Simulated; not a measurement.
# Barriers and T(E) in Si/CoSi2, part 2 of 5

Wanted: barrier heights, local density of states and T(E) for Si/CoSi2. The semiconductor is Si diamond(111), undoped, with its far face capped by hydrogen, and the metal is CoSi2 fluorite(111) turned by 180 degrees (type B), in direct contact. After relaxation the nearest pair at the metal is Si–Si at 2.39 Å, along the normal. The common net has a side of 3.868 Å, which strains the semiconductor by +0.0 % and the metal by +2.1 %, against typed lattice constants near PBE's. The first steps treat the bulk crystals alone.

PBE DFT, plane waves, PAW files (the session's first sound run).

So far. Step 2 (Layer spacing of the electrode, 6 atoms): Little changed from the start: no atom moved by 0.005 Å and no cell edge by 0.1 %.

### Step 4. Relaxing the interfaces

System of this step: Si/CoSi2. The cell holds 18 atoms: 15 Si, 2 Co and 1 H. Its edges and angles: a = 3.868 Å, b = 3.868 Å, c = 38.564 Å, α = 90.0°, β = 90.0°, γ = 120.0°. Vacuum lies along c.

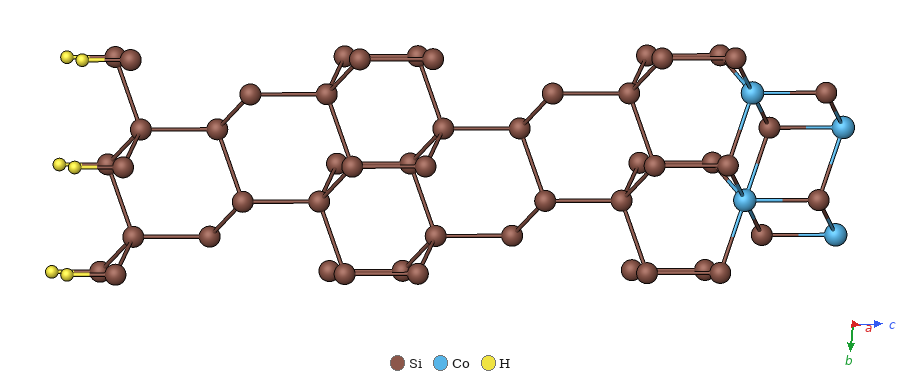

The cell of this step (silicon brown, cobalt blue, hydrogen yellow). 1×2×1 cells are drawn. Some periodic images of atoms are drawn too.

The bonds at the contact set its dipole, and with it the barrier heights, so the interface is relaxed first in a short slab. The dipole correction removes the field between the unlike outer faces.

File input.yaml:

```yaml
crystal:
  lattice:
    - [3.868, 0.0, 0.0]
    - [-1.934, 3.3497862618, 0.0]
    - [0.0, 0.0, 38.563739936]
  atoms:
    - { symbol: Si, position: [0.0, 0.0, 0.2074487592] }
    - { symbol: Si, position: [0.33333333, 0.66666667, 0.2279215791] }
    - { symbol: Si, position: [0.33333333, 0.66666667, 0.2893400388] }
    - { symbol: Si, position: [0.66666667, 0.33333333, 0.3098128587] }
    - { symbol: Si, position: [0.66666667, 0.33333333, 0.3712313185] }
    - { symbol: Si, position: [0.0, 0.0, 0.3917041384] }
    - { symbol: Si, position: [0.0, 0.0, 0.4505677238] }
    - { symbol: Si, position: [0.33333333, 0.66666667, 0.4710405437] }
    - { symbol: Si, position: [0.33333333, 0.66666667, 0.5324590034] }
    - { symbol: Si, position: [0.66666667, 0.33333333, 0.5529318233] }
    - { symbol: Si, position: [0.66666667, 0.33333333, 0.6143502831] }
    - { symbol: Si, position: [0.0, 0.0, 0.634823103] }
    - { symbol: Si, position: [0.0, 0.0, 0.6936866884] }
    - { symbol: Co, position: [0.66666667, 0.33333333, 0.7134595989] }
    - { symbol: Si, position: [0.33333333, 0.66666667, 0.7332325094] }
    - { symbol: Si, position: [0.66666667, 0.33333333, 0.7727783303] }
    - { symbol: Co, position: [0.33333333, 0.66666667, 0.7925512408] }
    - { symbol: H, position: [0.0, 0.0, 0.1685521169] }
kpoints:
  mp_grid: { grid: [8, 8, 1] }
scf:
  occupations: { method: fermi_dirac, width: 0.1 }
  max_iter: 150
hamiltonian:
  xc: pbe
efield:
  axis: 3
  dipole_correction: true
relax:
  f_tol: 0.04
  max_steps: 60
output:
  forces: true
```

Command:

```
dft run input.yaml --threads 8 --pin off --max-ram 24576MiB --backend cpu --events-out ev --progress --plain --runs-dir out
```

Numbers of over 12 decimals in the logs are rounded to 6 here.

Output:

```text
[...]
Crystal: 18 atoms, lattice volume = 499.669 Å³
Basis set: ecut = 420 eV, 9873 PW (Γ), exchange–correlation on 54×54×540 points (8 copies of the dense FFT grid, shifted against one another)
Bands: 66, of which v1, the nominal top of the filled ones, is band 48 counted from 1 (47 counted from 0)
Symmetry: 6 space group operations
[...]
k-points: 10 of 64 (time reversal used)
[...]
SCF iter   1: F=—  HF=-19804.605279 eV  |F-HF|=—  |Δ(HF+E_count)|=         —  Δρ=6.58e-3  dr2=4.99e-1  ethr=1.77e-3  p=-0.022 e·Å  D=-8.04e-3 V/Å  ΔV_dip=0.31 eV  dr2_dipole=3.27e-1  V_vac-E_F(+/−)=4.01/3.69 eV  ⟨swp⟩=11.0  Hψ=3935  notcnv=0  defer=4
efield: sawtooth ramp at fractional position 0.9306 (placed from the atoms, in the widest stretch of the axis that holds none; the zero of the levels goes with the place), width 0.1000; the density the first Hamiltonian is built on has a dipole p = -0.022 e·Å; the dipole correction subtracts the counter field D = -8.04e-3 V/Å, which shifts the + side's vacuum level by +0.31 eV against the − side's; the planar-averaged density in the ramp window peaks in size at 6.2e-5 e/Å³
[...]
SCF iter   2: F=—  HF=-19804.892901 eV  |F-HF|=—  |Δ(HF+E_count)|=   2.88e-1  Δρ=7.00e-3  dr2=4.49e0  ethr=5.26e-4  p=0.171 e·Å  D=6.20e-2 V/Å  ΔV_dip=-2.39 eV  dr2_dipole=4.27e0  V_vac-E_F(+/−)=4.04/6.43 eV  ⟨swp⟩=4.4  Hψ=1269  notcnv=0  defer=22  recentre
[...]
SCF iter  11: F=-19804.575859 eV  HF=-19804.575857 eV  |F-HF|=1.94e-6  |Δ(HF+E_count)|=   2.08e-5  Δρ=2.23e-5  dr2=6.21e-6  ethr=4.21e-8  p=0.028 e·Å  D=1.00e-2 V/Å  ΔV_dip=-0.39 eV  dr2_dipole=1.76e-7  V_vac-E_F(+/−)=4.10/4.49 eV  ⟨swp⟩=4.0  Hψ=1824  notcnv=0
WARN: efield: at this solve's end the planar-averaged density reaches 1.71e-5 e/Å³ inside the ramp window [0.9046, 0.0565] (bound 1e-5 e/Å³); by the running means of the window's planes the mean density over a ramp is at most 1.46e-5 e/Å³, which is held to the bound (the quickstart, § The vacuum guard, A window that rings); the window's nearer edge stands 4.32 Å from this solve's nearest atom along the axis. Its work [...]
SCF 1 converged in 11 iterations: F = -19804.575859 eV  dr2 = 6.21e-6
[...]
relax step   1: F+E_penalty+E_count = -19804.57585927 eV  Δ(F+E_penalty+E_count) = +0.000e0 eV  max|allowed force component| = 1.612e0 eV/Å  Δτ_max = 0.0000 Å  (11 SCF iters, dr2 threshold 4.00e-5 eV, accepted)
[...]
SCF iter   1: F=—  HF=-19804.840192 eV  |F-HF|=—  |Δ(HF+E_count)|=         —  Δρ=5.57e-3  dr2=2.58e-1  ethr=2.71e-4  p=0.028 e·Å  D=1.00e-2 V/Å  ΔV_dip=-0.39 eV  dr2_dipole=4.85e-3  V_vac-E_F(+/−)=4.07/4.45 eV  ⟨swp⟩=1.1  Hψ=2434  notcnv=0  defer=19
efield: sawtooth ramp at fractional position 0.9306 (handed on by an earlier solve), width 0.1000; the density the first Hamiltonian is built on has a dipole p = 0.028 e·Å; the dipole correction subtracts the counter field D = 1.00e-2 V/Å, which shifts the + side's vacuum level by -0.39 eV against the − side's; the planar-averaged density in the ramp window peaks in size at 1.4e-5 e/Å³
[...]
SCF iter   2: F=—  HF=-19804.844032 eV  |F-HF|=—  |Δ(HF+E_count)|=   3.84e-3  Δρ=5.03e-3  dr2=2.67e-1  ethr=2.71e-4  p=0.052 e·Å  D=1.90e-2 V/Å  ΔV_dip=-0.73 eV  dr2_dipole=3.61e-2  V_vac-E_F(+/−)=4.07/4.80 eV  ⟨swp⟩=3.3  Hψ=1352  notcnv=0  defer=19
[...]
SCF iter   8: F=-19804.808843 eV  HF=-19804.808866 eV  |F-HF|=2.22e-5  |Δ(HF+E_count)|=   6.95e-5  Δρ=7.53e-5  dr2=7.81e-5  ethr=1.05e-7  p=0.020 e·Å  D=7.13e-3 V/Å  ΔV_dip=-0.28 eV  dr2_dipole=2.29e-5  V_vac-E_F(+/−)=4.17/4.44 eV  ⟨swp⟩=4.0  Hψ=2617  notcnv=0
[...]
SCF 2 converged in 8 iterations: F = -19804.808843 eV  dr2 = 7.81e-5
relax step   2: F+E_penalty+E_count = -19804.80884333 eV  Δ(F+E_penalty+E_count) = -2.330e-1 eV  max|allowed force component| = 7.989e-1 eV/Å  Δτ_max = 0.1060 Å  (8 SCF iters, dr2 threshold 1.00e-4 eV, accepted)
SCF iter   1: F=—  HF=-19804.943291 eV  |F-HF|=—  |Δ(HF+E_count)|=         —  Δρ=1.20e-2  dr2=1.10e0  ethr=2.17e-3  p=0.020 e·Å  D=7.13e-3 V/Å  ΔV_dip=-0.28 eV  dr2_dipole=4.74e-2  V_vac-E_F(+/−)=4.13/4.40 eV  ⟨swp⟩=4.3  Hψ=1890  notcnv=0  defer=13
[...]
SCF iter   9: F=-19804.896470 eV  HF=-19804.896457 eV  |F-HF|=1.29e-5  |Δ(HF+E_count)|=   1.60e-5  Δρ=4.12e-5  dr2=1.15e-5  ethr=4.20e-8  p=0.011 e·Å  D=4.06e-3 V/Å  ΔV_dip=-0.16 eV  dr2_dipole=1.64e-6  V_vac-E_F(+/−)=4.25/4.41 eV  ⟨swp⟩=4.6  Hψ=2106  notcnv=0
SCF 3 converged in 9 iterations: F = -19804.896470 eV  dr2 = 1.15e-5
relax step   3: F+E_penalty+E_count = -19804.89646997 eV  Δ(F+E_penalty+E_count) = -8.763e-2 eV  max|allowed force component| = 1.402e-1 eV/Å  Δτ_max = 0.1187 Å  (9 SCF iters, dr2 threshold 3.99e-5 eV, accepted)
[...]
relax step   4: F+E_penalty+E_count = -19804.89935212 eV  Δ(F+E_penalty+E_count) = -2.882e-3 eV  max|allowed force component| = 4.039e-2 eV/Å  Δτ_max = 0.0225 Å  (11 SCF iters, accepted)
SCF iter   1: F=—  HF=-19804.899489 eV  |F-HF|=—  |Δ(HF+E_count)|=         —  Δρ=2.13e-4  dr2=3.21e-4  ethr=1.27e-5  p=0.010 e·Å  D=3.56e-3 V/Å  ΔV_dip=-0.14 eV  dr2_dipole=3.85e-6  V_vac-E_F(+/−)=4.27/4.40 eV  ⟨swp⟩=1.5  Hψ=846  notcnv=0  defer=17
[...]
SCF iter   8: F=-19804.899502 eV  HF=-19804.899502 eV  |F-HF|=1.63e-7  |Δ(HF+E_count)|=   2.15e-7  Δρ=1.24e-6  dr2=3.82e-8  ethr=1.05e-10  p=0.010 e·Å  D=3.62e-3 V/Å  ΔV_dip=-0.14 eV  dr2_dipole=1.68e-8  V_vac-E_F(+/−)=4.26/4.40 eV  ⟨swp⟩=3.9  Hψ=2418  notcnv=0
SCF 5 converged in 8 iterations: F = -19804.899502 eV  dr2 = 3.82e-8
relax step   5: F+E_penalty+E_count = -19804.89950183 eV  Δ(F+E_penalty+E_count) = -1.497e-4 eV  max|allowed force component| = 3.377e-3 eV/Å  Δτ_max = 0.0031 Å  (8 SCF iters, accepted)
SCF converged after 8 iterations
Free energy (F): -19804.899502 eV
[...]
Internal energy: -19804.770889 eV  (E = F + TS)
E sigma→0 (E₀):  -19804.835195 eV
Entropy (-TS):   -0.128613 eV (-7.145 meV/atom)
Fermi energy:    3.142142 eV
Dipole field:    D = 0.003735 V/Å  (p = 0.010313 e·Å, saw-weighted, corrected)
Work function:   Φ+ = 4.2618 eV   Φ− = 4.4060 eV
Levels:          The Fermi level and band energies are counted from a zero that moves with the ramp; work functions are not
[...]
--- Forces (eV/Å), atoms counted from 1 ---
  atom   1  Si     0.00000000    -0.00000000    -0.00238033
  atom   2  Si    -0.00000000     0.00000000     0.00042874
  atom   3  Si     0.00000000    -0.00000000    -0.00093210
  atom   4  Si     0.00000000     0.00000000     0.00095808
  atom   5  Si     0.00000000    -0.00000000     0.00012697
  atom   6  Si     0.00000000     0.00000000     0.00040000
  atom   7  Si     0.00000000    -0.00000000    -0.00135933
  atom   8  Si     0.00000000     0.00000000    -0.00011481
  atom   9  Si     0.00000000    -0.00000000    -0.00316501
  atom  10  Si     0.00000000     0.00000000     0.00155515
  atom  11  Si     0.00000000    -0.00000000     0.00337405
  atom  12  Si     0.00000000     0.00000000    -0.00002271
  atom  13  Si     0.00000000     0.00000000    -0.00144821
  atom  14  Co     0.00000000    -0.00000000     0.00260449
  atom  15  Si     0.00000000    -0.00000000    -0.00158136
  atom  16  Si     0.00000000     0.00000000    -0.00201710
  atom  17  Co    -0.00000000     0.00000000     0.00145294
  atom  18  H      0.00000000     0.00000000     0.00206399
  max |Σ_I F_I| component: 5.66e-5 eV/Å
--- Relaxed structure (5 steps of the walk, 5 accepted, 0 SCFs on fresh bases) ---
  F+E_penalty+E_count = -19804.89950183 eV   max|allowed force component| = 3.377e-3 eV/Å
  atoms:
    - { symbol: Si, position: [0, -1.5315990675353677e-19, 0.207089] }
    - { symbol: Si, position: [0.333333, 0.666667, 0.226828] }
    - { symbol: Si, position: [0.333333, 0.666667, 0.288162] }
    - { symbol: Si, position: [0.666667, 0.333333, 0.308642] }
    - { symbol: Si, position: [0.666667, 0.333333, 0.370038] }
    - { symbol: Si, position: [-2.570982979549409e-19, -5.141965959098812e-19, 0.390497] }
    - { symbol: Si, position: [2.868880311448274e-19, 5.737760622896553e-19, 0.451914] }
    - { symbol: Si, position: [0.333333, 0.666667, 0.472360] }
    - { symbol: Si, position: [0.333333, 0.666667, 0.533783] }
    - { symbol: Si, position: [0.666667, 0.333333, 0.554222] }
    - { symbol: Si, position: [0.666667, 0.333333, 0.615751] }
    - { symbol: Si, position: [2.8516887460341102e-19, 5.703377492068226e-19, 0.636162] }
    - { symbol: Si, position: [9.401764204970581e-19, 1.880352840994115e-18, 0.698100] }
    - { symbol: Co, position: [0.666667, 0.333333, 0.714361] }
    - { symbol: Si, position: [0.333333, 0.666667, 0.730378] }
    - { symbol: Si, position: [0.666667, 0.333333, 0.774112] }
    - { symbol: Co, position: [0.333333, 0.666667, 0.787431] }
    - { symbol: H, position: [-1.0465289127390788e-19, -2.0930578254781573e-19, 0.168061] }
```

Elapsed: 21 s, on 8 threads of Arm Neoverse V2, shared host; peak memory 1.5 GiB; 2.7 min of CPU time.

Step by step:

| step | energy less that of the first step (eV) | largest force component (eV/Å) |
| --- | --- | --- |
| 1 | 0.0000 | 1.6117 |
| 2 | -0.2330 | 0.7989 |
| 3 | -0.3206 | 0.1402 |
| 4 | -0.3235 | 0.0404 |
| 5 | -0.3236 | 0.0034 |

Forces are held to the 6 operations that the run works with; a distortion that breaks them can't arise in this run.

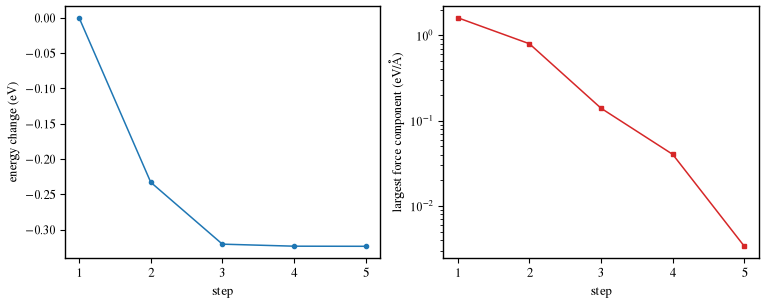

Energy and largest force along the relaxation.

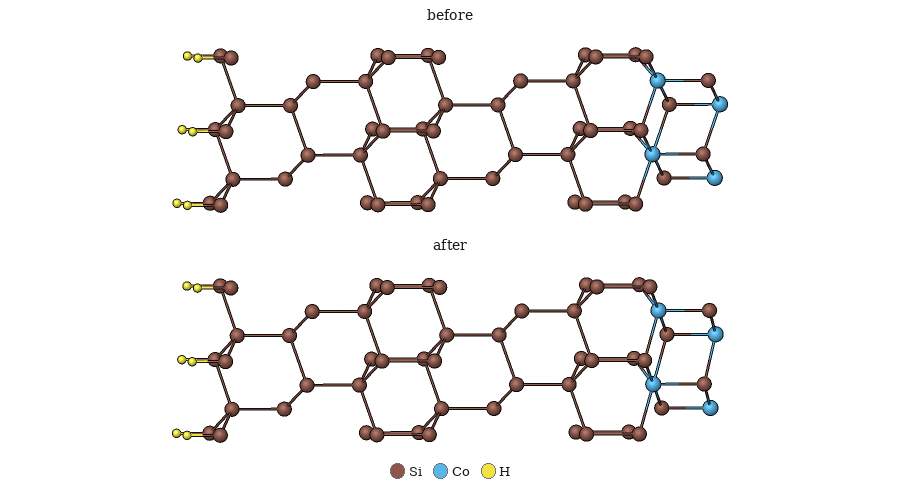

The structure before and after the relaxation, drawn at the same scale.

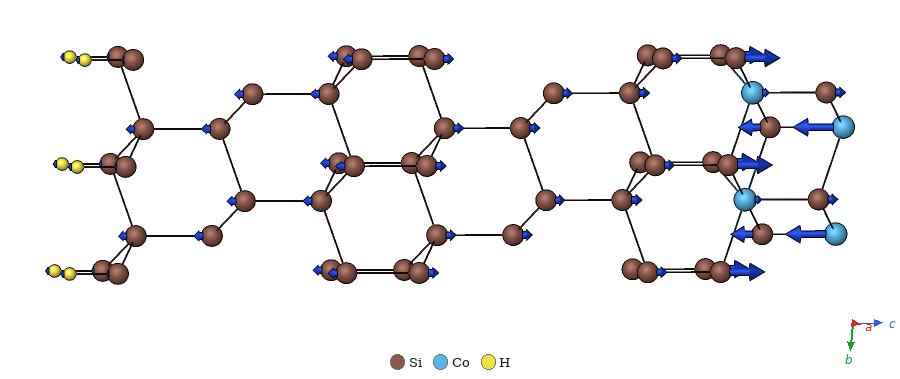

Displacements in the relaxation, exaggerated; the longest in the cell stands for 0.20 Å. 1×2×1 cells are drawn. Some periodic images of atoms are drawn too.

The atoms that moved most (Å):

| atom | dx | dy | dz | length |
| --- | --- | --- | --- | --- |
| Co17 | 0.000 | 0.000 | -0.197 | 0.197 |
| Si13 | 0.000 | 0.000 | 0.170 | 0.170 |
| Si15 | 0.000 | 0.000 | -0.110 | 0.110 |
| Si11 | 0.000 | 0.000 | 0.054 | 0.054 |
| Si7 | 0.000 | 0.000 | 0.052 | 0.052 |
| Si12 | 0.000 | 0.000 | 0.052 | 0.052 |
| Si16 | 0.000 | 0.000 | 0.051 | 0.051 |
| Si9 | 0.000 | 0.000 | 0.051 | 0.051 |

This step gave:

| Property | Result |
| --- | --- |
| free energy | -19804.8995 eV |
| Fermi energy | 3.142 eV |

The largest force component on a free atom ends at 0.0034 eV/Å. At one or more of this run's solves the program warned of density in the dipole ramp over its bound, where dipole, forces and levels can be off.

[end of part 2 of 5]

[Logs are printed without paths, hosts, clocks, repeated set-up lines and the standing remarks that a program may print on its own settings, such as how far it seeks lower states.]

[Hosts, paths, dates, database ids (printed as entryN), source tags and the programs' standing remarks are cut or masked in the printed files.]
